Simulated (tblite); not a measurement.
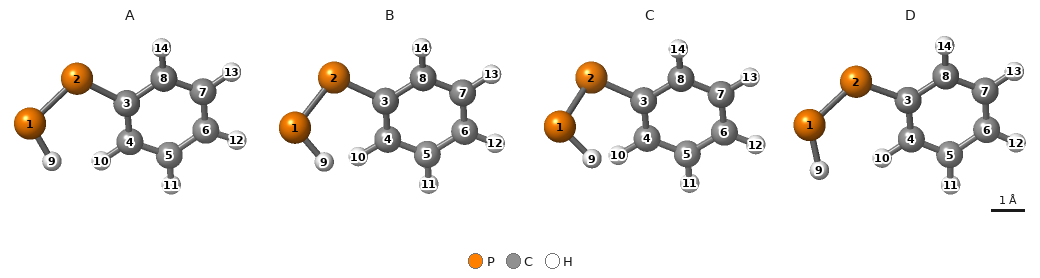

4 geometries from one relaxation of C₆H₆P₂, in shuffled order. The picture is a ball-and-stick view, seen at a tilt.

Theory: GFN2-xTB geometry optimisation, gas phase (tblite). 

Question: Order the frames from highest to lowest energy.

Answer: D, A, B, C. They are steps 0, 12, 40, 75, at +7.96 kcal/mol, +1.53 kcal/mol, +0.57 kcal/mol relative to the last. The atom that moves furthest after the best rigid fit is H9 (1.13 Å). By element the largest moves are H 1.13 Å, P 0.39 Å, C 0.26 Å. Near-neighbour distances that change, for instance: P1–H9 1.453 → 1.404 Å, P1–P2 2.008 → 2.033 Å, C7–H13 1.103 → 1.080 Å, C7–C8 1.403 → 1.382 Å. Bond angles that change, for instance: P2–P1–H9 117.1° → 99.0°, P1–P2–C3 119.5° → 104.5°, C5–C6–H12 115.4° → 120.0°. Groups turn about P2–C3 by about 25°. After 75 geometry steps the energy has fallen by 7.96 kcal/mol. Cost: 0.47 s on 1 thread of AMD EPYC 9R14, on a shared host.
